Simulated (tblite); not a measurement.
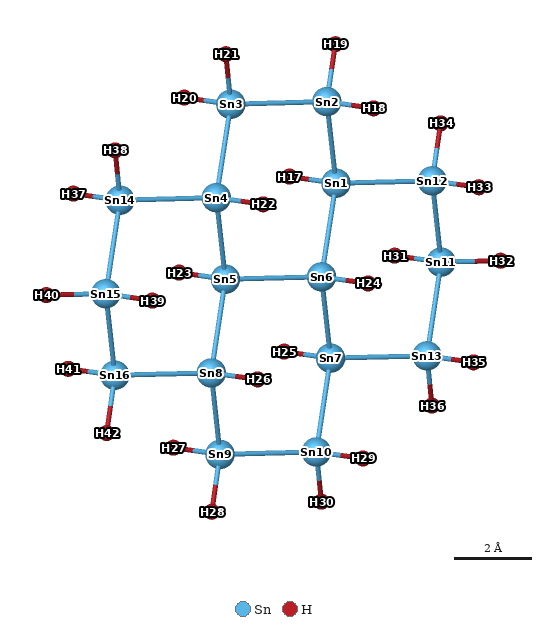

The structure as given in the input (ball-and-stick view, seen at a tilt; atoms are numbered from 1 in the order of the input). Sticks mark near contacts.

# Sn₁₆H₂₆: geometry relaxation (part 1 of 2)

The run: geometry relaxation of Sn₁₆H₂₆. Method and program: GFN2-xTB geometry optimisation, gas phase (tblite 0.8.0).

The run did not end well.

The input
```
{"job": {"kind": "relax", "xc": "GFN2-xTB", "basis": "xTB"}, "charge": 0, "multiplicity": 1}
Sn     1.153000     3.312500    -0.451600
Sn    -1.151300     4.642600     0.443100
Sn    -3.439100     3.312000    -0.449000
Sn    -3.445000     0.667300     0.443800
Sn    -1.149100    -0.664100    -0.446600
Sn     1.144800     0.662400     0.447400
Sn     3.444400    -0.661200    -0.453300
Sn    -1.144700    -3.311600     0.451500
Sn     1.150800    -4.642100    -0.450400
Sn     3.441500    -3.315100     0.451600
Sn     5.738400     3.313100    -0.452100
Sn     3.441800     4.638000     0.450000
Sn     5.737100     0.663600     0.455000
Sn    -5.738300    -0.663500    -0.452700
Sn    -5.742700    -3.309200     0.450200
Sn    -3.446200    -4.639400    -0.443700
H      1.148500     3.316200    -2.169100
H     -1.149200     4.636600     2.169000
H     -1.148700     6.264700    -0.117200
H     -3.441500     3.315200    -2.167300
H     -4.852100     4.129500     0.121200
H     -3.445200     0.664400     2.169800
H     -1.144700    -0.658300    -2.163400
H      1.143900     0.658600     2.168500
H      3.444800    -0.660300    -2.169100
H     -1.154200    -3.315200     2.172500
H      1.148800    -4.637700    -2.170700
H      1.147500    -6.262300     0.120900
H      3.444900    -3.313900     2.168000
H      4.850900    -4.125300    -0.116300
H      5.744100     3.314900    -2.171100
H      7.144100     4.127000     0.119900
H      3.443300     4.640100     2.168100
H      3.446400     6.261600    -0.116000
H      5.741700     0.664700     2.166700
H      7.146500    -0.146400    -0.122600
H     -5.741300    -0.662800    -2.174100
H     -7.145100     0.151100     0.117100
H     -5.739400    -3.318200     2.169900
H     -7.150800    -4.122300    -0.118500
H     -3.444400    -4.642300    -2.166200
H     -3.438400    -6.268500     0.123400
```

The first line tells a small driver script what to run in tblite; the rest is the geometry in Å.

Run as:
```bash
OMP_NUM_THREADS=2 python <driver script> task.json out
```

Log
```
step      E/eV     max force
  0   -1283.81950    0.715
  1   -1283.92674    0.583
  2   -1284.31546    0.515
  3   -1284.37968    0.506
  4   -1284.63029    0.328
  5   -1284.64641    0.224
  6   -1284.65764    0.149
  7   -1284.66547    0.158
  8   -1284.67332    0.155
  9   -1284.67654    0.113
 10   -1284.67855    0.071
 11   -1284.68021    0.056
 12   -1284.68193    0.064
 13   -1284.68370    0.075
 14   -1284.68593    0.075
 15   -1284.68833    0.073
 16   -1284.69000    0.047
 17   -1284.69084    0.039
 18   -1284.69150    0.041
 19   -1284.69259    0.058
 20   -1284.69463    0.090
 21   -1284.69784    0.116
 22   -1284.70179    0.137
 23   -1284.70572    0.142
 24   -1284.70949    0.137
 25   -1284.71356    0.122
 26   -1284.71787    0.118
 27   -1284.72173    0.137
 28   -1284.72567    0.162
 29   -1284.73218    0.191
 30   -1284.74542    0.284
 31   -1284.76774    0.442
 32   -1284.79989    0.428
 33   -1284.90394    0.718
 34   -1284.96344    0.818
 35   -1285.05030    0.809
 36   -1285.15959    0.692
 37   -1285.25334    0.501
 38   -1285.33523    0.402
 39   -1285.38165    0.441
 40   -1285.43969    0.423
 41   -1285.47754    0.355
 42   -1285.50764    0.285
 43   -1285.52536    0.231
 44   -1285.53927    0.222
 45   -1285.55491    0.220
 46   -1285.57474    0.308
 47   -1285.59707    0.344
 48   -1285.62193    0.357
 49   -1285.64883    0.320
 50   -1285.67333    0.222
 51   -1285.68969    0.175
 52   -1285.69732    0.144
 53   -1285.70195    0.117
 54   -1285.70775    0.119
 55   -1285.71556    0.122
 56   -1285.72410    0.168
 57   -1285.73091    0.222
 58   -1285.73670    0.229
 59   -1285.74335    0.207
 60   -1285.75237    0.166
 61   -1285.76304    0.129
 62   -1285.77230    0.174
 63   -1285.77881    0.174
 64   -1285.78375    0.136
 65   -1285.78871    0.100
 66   -1285.79370    0.095
 67   -1285.79832    0.112
 68   -1285.80299    0.116
 69   -1285.80864    0.120
 70   -1285.81565    0.127
 71   -1285.82312    0.147
 72   -1285.82999    0.181
 73   -1285.83681    0.169
 74   -1285.84566    0.159
 75   -1285.85888    0.176
 76   -1285.87735    0.251
 77   -1285.89237    0.299
 78   -1285.91727    0.290
 79   -1286.04922    0.344
 80   -1285.92811    0.156
 81   -1285.93182    0.146
 82   -1285.93323    0.125
 83   -1285.93179    0.120
 84   -1285.96677    0.212
 85   -1285.92534    0.119
 86   -1285.87420    0.175
 87   -1285.93025    0.104
 88   -1285.97228    0.188
 89   -1285.92806    0.110
 90   -1285.87975    0.161
 91   -1285.93229    0.105
 92   -1285.98417    0.169
 93   -1285.93277    0.106
 94   -1285.90376    0.141
 95   -1285.94701    0.122
 96   -1286.04429    0.358
 97   -1285.95069    0.119
 98   -1285.94179    0.108
 99   -1286.00773    0.245
100   -1285.94213    0.105
101   -1285.92687    0.129
102   -1285.97033    0.142
103   -1285.92701    0.120
104   -1285.86143    0.214
105   -1285.92848    0.096
106   -1285.95691    0.111
107   -1286.09862    0.405
108   -1285.95782    0.112
109   -1285.95279    0.103
110   -1285.91230    0.117
111   -1285.95436    0.103
112   -1286.07177    0.426
113   -1285.95629    0.105
114   -1285.95233    0.098
115   -1286.04179    0.392
116   -1285.95267    0.096
117   -1285.94829    0.099
118   -1285.99393    0.203
119   -1285.94331    0.107
120   -1285.92629    0.119
121   -1285.96195    0.114
122   -1286.15624    0.470
123   -1285.96255    0.114
124   -1285.95926    0.107
125   -1285.95043    0.095
126   -1286.02393    0.342
127   -1285.95114    0.093
128   -1285.94525    0.099
129   -1285.99376    0.211
130   -1285.94524    0.098
131   -1285.93194    0.092
132   -1285.96380    0.113
133   -1286.19054    0.522
134   -1285.96450    0.115
135   -1285.96129    0.109
136   -1285.95673    0.095
137   -1285.91921    0.123
138   -1285.95710    0.090
139   -1285.96445    0.112
140   -1285.94387    0.088
141   -1285.84672    0.249
142   -1285.94378    0.078
143   -1285.94922    0.091
144   -1285.99332    0.210
145   -1285.94992    0.092
146   -1285.93826    0.088
147   -1285.96658    0.119
148   -1285.93795    0.082
149   -1285.79317    0.318
150   -1285.93809    0.079
151   -1285.94396    0.080
152   -1285.96732    0.116
153   -1286.14923    0.459
154   -1285.96382    0.111
155   -1285.96029    0.115
156   -1285.83827    0.324
157   -1285.96202    0.130
158   -1285.98356    0.147
159   -1285.88824    0.243
160   -1285.98293    0.143
161   -1286.00453    0.270
162   -1285.98064    0.391
163   -1286.02014    0.293
164   -1286.05911    0.417
165   -1285.98193    0.197
166   -1286.07246    0.545
167   -1285.98268    0.203
168   -1285.78555    0.660
169   -1285.98342    0.208
170   -1286.05421    0.389
171   -1286.30709    1.073
172   -1286.06187    0.401
173   -1286.03629    0.265
174   -1286.18105    0.859
175   -1286.03683    0.262
176   -1285.99542    0.192
177   -1286.09873    0.588
178   -1285.99493    0.190
179   -1285.83347    0.458
180   -1285.99617    0.194
181   -1286.09954    0.566
182   -1285.98628    0.201
183   -1285.82134    0.518
184   -1285.98662    0.202
185   -1286.09518    0.515
186   -1285.97779    0.205
187   -1285.81619    0.559
188   -1285.97815    0.204
189   -1286.09227    0.472
190   -1285.97046    0.214
191   -1285.81416    0.576
192   -1285.97088    0.215
193   -1286.08721    0.426
194   -1285.96296    0.235
195   -1285.81233    0.572
196   -1285.96359    0.232
197   -1286.07297    0.354
198   -1285.95149    0.259
199   -1285.80054    0.564
200   -1285.95271    0.247
201   -1286.03721    0.225
202   -1285.92711    0.303
203   -1285.74830    0.572
204   -1285.92976    0.276
205   -1285.98270    0.155
206   -1286.15119    0.571
207   -1285.98396    0.152
208   -1285.93808    0.285
209   -1285.95188    0.307
210   -1285.90987    0.245
211   -1285.80600    0.484
212   -1285.92042    0.227
213   -1285.93098    0.205
214   -1286.05777    0.330
215   -1285.94712    0.172
216   -1285.92888    0.180
217   -1285.98063    0.164
218   -1285.92266    0.164
219   -1285.75986    0.400
220   -1285.92424    0.157
221   -1285.94900    0.148
222   -1285.99596    0.146
223   -1285.92741    0.151
224   -1285.75243    0.434
225   -1285.92877    0.155
226   -1285.95327    0.129
227   -1285.99349    0.139
228   -1285.92703    0.161
229   -1285.74155    0.473
230   -1285.93191    0.164
231   -1285.95812    0.107
232   -1285.97803    0.111
233   -1286.09619    0.409
234   -1285.97892    0.115
235   -1285.97270    0.103
236   -1285.95182    0.116
237   -1285.99236    0.133
238   -1285.95387    0.109
239   -1285.80620    0.415
240   -1285.95456    0.113
241   -1285.96430    0.087
242   -1285.97579    0.083
243   -1286.08907    0.358
244   -1285.97627    0.093
245   -1285.97354    0.086
246   -1285.96262    0.212
247   -1285.96037    0.084
248   -1285.97269    0.174
249   -1286.21438    0.551
250   -1285.97657    0.154
251   -1285.97733    0.126
252   -1285.97594    0.176
253   -1285.97507    0.177
254   -1285.68843    0.707
255   -1285.98281    0.133
256   -1285.99792    0.223
257   -1285.98885    0.152
258   -1285.97780    0.113
259   -1286.03545    0.333
260   -1285.97786    0.122
261   -1285.96153    0.164
262   -1285.98975    0.115
263   -1286.13937    0.603
264   -1285.98981    0.132
265   -1285.98498    0.123
266   -1285.96753    0.138
267   -1286.01966    0.227
268   -1285.96795    0.155
269   -1285.87520    0.386
270   -1285.97521    0.108
271   -1285.98269    0.104
272   -1286.09950    0.497
273   -1285.98257    0.127
274   -1285.97823    0.132
275   -1285.93380    0.283
276   -1285.95924    0.164
277   -1285.91662    0.199
278   -1285.97588    0.118
279   -1285.98618    0.123
280   -1285.93002    0.186
281   -1285.98654    0.119
282   -1286.11384    0.462
283   -1285.98110    0.138
284   -1285.97497    0.151
285   -1285.80707    0.442
286   -1285.91764    0.295
287   -1285.98235    0.163
288   -1286.01820    0.189
289   -1285.96496    0.201
290   -1285.85255    0.544
291   -1285.96880    0.184
292   -1285.98499    0.134
293   -1286.09171    0.430
294   -1285.98431    0.146
295   -1285.97117    0.209
296   -1286.00817    0.282
297   -1285.96657    0.190
298   -1285.97854    0.339
299   -1285.96797    0.189
300   -1285.98759    0.452
301   -1285.96823    0.184
302   -1285.92173    0.209
303   -1285.97345    0.173
304   -1285.98136    0.213
305   -1286.02786    0.474
306   -1285.98228    0.213
307   -1285.97250    0.172
308   -1286.00134    0.349
309   -1285.97239    0.168
310   -1285.91540    0.256
311   -1285.97501    0.141
312   -1285.98730    0.183
313   -1286.06649    0.446
314   -1285.98772    0.176
315   -1285.98130    0.144
316   -1286.04186    0.400
317   -1285.98107    0.141
318   -1285.97002    0.169
319   -1286.01379    0.305
320   -1285.96837    0.176
321   -1285.85139    0.543
322   -1285.96872    0.176
323   -1285.98556    0.140
324   -1286.05631    0.375
325   -1285.97970    0.121
326   -1285.96068    0.207
327   -1286.00905    0.239
328   -1286.25332    0.850
329   -1286.01047    0.237
330   -1285.99897    0.184
331   -1285.87098    0.326
332   -1285.99971    0.183
333   -1286.01674    0.279
334   -1285.98102    0.129
335   -1285.96471    0.175
336   -1285.97878    0.134
337   -1285.97534    0.137
338   -1285.99509    0.177
339   -1286.07830    0.510
340   -1285.99638    0.182
341   -1285.99233    0.149
342   -1285.96376    0.158
343   -1285.99669    0.179
344   -1286.09812    0.537
345   -1285.99690    0.177
346   -1285.99362    0.150
347   -1285.97284    0.160
```

Time and hardware: the GFN2-xTB geometry optimisation behind this (42 atoms in its input) lasted 2.2 min of wall time on 2 threads of Arm Neoverse N1, with a peak memory of 0.16 GiB. The host was shared with other jobs.
